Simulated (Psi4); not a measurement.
# C2H6AlCl (dimethylaluminum chloride): OMP2/cc-pVDZ (density fitting for correlation)

What is the energy change on altering one bond length of C2H6AlCl (dimethylaluminum chloride) at OMP2/cc-pVDZ (density fitting for correlation)? Input form: an ASE script.

Program for the calculation: Psi4 1.11.

3 further runs of the same task are left out: 3 set aside as unsound or not needed.

## 1. Starting point

The species is C2H6AlCl (10 atoms), meant as a singlet with charge 0. SMILES: `[CH3][Al]([CH3])[Cl]`. Geometry: relaxed at PBE0-D4/def2-TZVP.

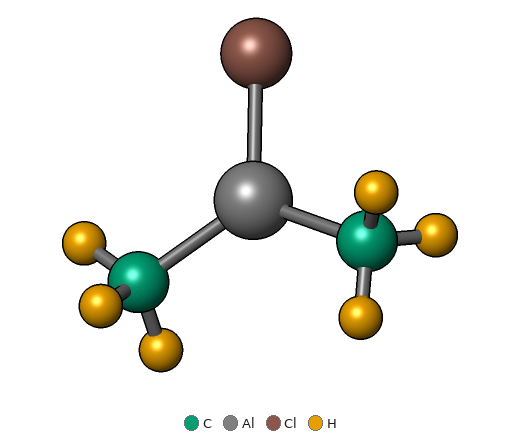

The structure, seen from a chosen angle (carbon teal, aluminium grey, chlorine brown, hydrogen amber).

## 2. A single-point energy at OMP2/cc-pVDZ (density fitting for correlation)

c2h6alcl_ase.py

```python
import numpy as np
from ase.calculators.psi4 import Psi4
from ase import Atoms

mol = Atoms(['C', 'Al', 'C', 'Cl', 'H', 'H', 'H', 'H', 'H', 'H'], positions=[
    [-0.517700, 1.358200, -0.989200],
    [-0.252300, -0.446600, -0.322400],
    [0.742200, -0.932200, 1.273500],
    [-1.112300, -2.038200, -1.415400],
    [-1.121400, 1.383800, -1.898300],
    [-1.010200, 1.981400, -0.235400],
    [0.443800, 1.835600, -1.206000],
    [0.102400, -1.471200, 1.979300],
    [1.158700, -0.063300, 1.788800],
    [1.566900, -1.607500, 1.025200],
])
calc = Psi4(atoms=mol, method='omp2', basis='cc-pVDZ', memory='1600MB', num_threads=1, charge=0, multiplicity=1, label='psi4-calc', reference='rhf')
calc.psi4.set_options({'puream': True, 'e_convergence': 1e-09, 'd_convergence': 1e-08, 'scf_type': 'pk', 'num_frozen_docc': 12})
mol.calc = calc

print(f'energy: {mol.get_potential_energy():.6f} eV')
```

Command:

```console
$ python c2h6alcl_ase.py
```

psi4-calc.dat, cut to the lines that bear on the results:

```text
[...]
  Running in c1 symmetry.
[...]
  Nuclear repulsion =  189.762243294910661
[...]
  Multiplicity = 1
[...]
  Nalpha       = 24
  Nbeta        = 24
[...]
    Number of basis functions: 94
[...]
   @RHF iter   1:  -780.59811365735789   -8.00651e-01   5.22229e-03 ADIIS/DIIS
[...]
   @RHF iter  10:  -780.74259702627114   -3.27418e-11   9.48782e-09 DIIS
[...]
    Orbital Energies [Eh]
    ---------------------
    Doubly Occupied:
       1A   -104.798274     2A    -58.489181     3A    -11.206526
       4A    -11.206107     5A    -10.526891     6A     -7.993678
       7A     -7.991884     8A     -7.991664     9A     -4.905520
      10A     -3.220315    11A     -3.219119    12A     -3.217055
      13A     -1.061609    14A     -0.932439    15A     -0.922484
      16A     -0.558961    17A     -0.549924    18A     -0.549036
      19A     -0.545017    20A     -0.541901    21A     -0.458223
      22A     -0.454560    23A     -0.452282    24A     -0.400161
[...]
  @RHF Final Energy:  -780.74259702627114
   => Energetics <=
    Nuclear Repulsion Energy =            189.7622432949106610
    One-Electron Energy =               -1456.6240590226693712
    Two-Electron Energy =                 486.1192187014876254
    Total Energy =                       -780.7425970262711417
[...]
 Multipole Moments:
 ------------------------------------------------------------------------------------
     Multipole            Electronic (a.u.)      Nuclear  (a.u.)        Total (a.u.)
 ------------------------------------------------------------------------------------
 L = 1.  Multiply by 2.5417464519 to convert [e a0] to [Debye]
 Dipole X            :         -3.6746561            4.0419775            0.3673215
 Dipole Y            :         -6.6640519            7.3400190            0.6759672
 Dipole Z            :         -4.6820173            5.1492524            0.4672350
 Magnitude           :                                                    0.9000918
[...]
	Warning: cc_lambda option is changed to TRUE
	For this residual convergence, default PCG convergence is:     1.00e-07
[...]
	DF-MP2 Total Energy (a.u.)         :  -781.23213120937487
[...]
	DF-MP2 Total Energy (a.u.)         :  -781.23573134934520
[...]
	DF-OMP2 Total Energy (a.u.)        :  -781.23573134934838
[...]
```

The script printed:

```text
energy: -21258.507062 eV
```

Wall time 25 s (1 thread of Intel Xeon 6975P-C (Granite Rapids), shared host); peak memory 0.48 GiB.

## 3. The distorted shape at the same level

c2h6alcl.xyz

```xyz
10
C2H6AlCl
C     -0.259709     1.835664    -0.661311
Al     0.005691     0.030864     0.005489
C      1.000191    -0.454736     1.601389
Cl    -1.112300    -2.038200    -1.415400
H     -0.863409     1.861264    -1.570411
H     -0.752209     2.458864     0.092489
H      0.701791     2.313064    -0.878111
H      0.360391    -0.993736     2.307189
H      1.416691     0.414164     2.116689
H      1.824891    -1.130036     1.353089
```

c2h6alcl_ase.py

```python
import numpy as np
from ase.calculators.psi4 import Psi4
from ase.io import read

mol = read('c2h6alcl.xyz')
calc = Psi4(atoms=mol, method='omp2', basis='cc-pVDZ', memory='1600MB', num_threads=1, charge=0, multiplicity=1, label='c2h6alcl')
calc.psi4.set_options({'puream': True, 'e_convergence': 1e-09, 'd_convergence': 1e-08, 'scf_type': 'pk', 'num_frozen_docc': 12})
mol.calc = calc

print(f'energy: {mol.get_potential_energy():.6f} eV')
```

Command:

```console
$ python c2h6alcl_ase.py
```

c2h6alcl.dat, cut to the lines that bear on the results:

```text
[...]
  Running in c1 symmetry.
[...]
  Nuclear repulsion =  171.000508530335168
[...]
  Multiplicity = 1
[...]
  Nalpha       = 24
  Nbeta        = 24
[...]
    Number of basis functions: 94
[...]
   @RHF iter   1:  -780.53815207081766   -1.05357e+00   5.31667e-03 ADIIS/DIIS
[...]
   @RHF iter  11:  -780.69577130040238   -1.31877e-11   4.56714e-09 DIIS
[...]
    Orbital Energies [Eh]
    ---------------------
    Doubly Occupied:
       1A   -104.759475     2A    -58.543474     3A    -11.235058
       4A    -11.234390     5A    -10.480906     6A     -7.947556
       7A     -7.946133     8A     -7.946086     9A     -4.953360
      10A     -3.268232    11A     -3.265359    12A     -3.265029
      13A     -0.982736    14A     -0.957608    15A     -0.947110
      16A     -0.577990    17A     -0.572671    18A     -0.567075
      19A     -0.565567    20A     -0.540027    21A     -0.437285
      22A     -0.406459    23A     -0.391146    24A     -0.388761
[...]
  @RHF Final Energy:  -780.69577130040238
   => Energetics <=
    Nuclear Repulsion Energy =            171.0005085303351677
    One-Electron Energy =               -1419.0335742372662935
    Two-Electron Energy =                 467.3372944065288266
    Total Energy =                       -780.6957713004023844
[...]
 Multipole Moments:
 ------------------------------------------------------------------------------------
     Multipole            Electronic (a.u.)      Nuclear  (a.u.)        Total (a.u.)
 ------------------------------------------------------------------------------------
 L = 1.  Multiply by 2.5417464519 to convert [e a0] to [Debye]
 Dipole X            :         -3.6908949            4.6490265            0.9581316
 Dipole Y            :         -6.6911492            8.4634847            1.7723355
 Dipole Z            :         -4.7031307            5.9207703            1.2176395
 Magnitude           :                                                    2.3541103
[...]
	Warning: cc_lambda option is changed to TRUE
	For this residual convergence, default PCG convergence is:     1.00e-07
[...]
	DF-MP2 Total Energy (a.u.)         :  -781.18344350898894
[...]
	DF-MP2 Total Energy (a.u.)         :  -781.18787494523053
[...]
	DF-OMP2 Total Energy (a.u.)        :  -781.18787494522996
[...]
```

On the terminal:

```text
energy: -21257.204823 eV
```

Wall time 28 s (1 thread of Intel Xeon 6975P-C (Granite Rapids), shared host); peak memory 0.48 GiB.

## 4. Outcome

Level: OMP2/cc-pVDZ (density fitting for correlation), 12 core orbitals frozen.

| quantity | value |
| --- | --- |
| first shape: total energy | -781.23573 Eh |
| first shape: HOMO energy (Hartree–Fock orbitals) | -10.89 eV |
| first shape: LUMO energy (Hartree–Fock orbitals) | 2.20 eV |
| first shape: HOMO–LUMO gap (Hartree–Fock orbitals) | 13.09 eV |
| first shape: correlation energy (12 core orbitals frozen) | -493.1 mEh |
| distorted shape: total energy | -781.18787 Eh |
| distorted shape: HOMO energy (Hartree–Fock orbitals) | -10.58 eV |
| distorted shape: LUMO energy (Hartree–Fock orbitals) | 1.32 eV |
| distorted shape: HOMO–LUMO gap (Hartree–Fock orbitals) | 11.90 eV |
| distorted shape: correlation energy (12 core orbitals frozen) | -492.1 mEh |
| energy change with the Al2–Cl4 bond stretched from 2.114 to 2.748 Å | 1.302 eV |

In words: With the Al2–Cl4 bond stretched from 2.114 to 2.748 Å the energy rises by 1.30 eV (126 kJ/mol). The first shape isn't relaxed at this level, so the change isn't measured from a minimum.
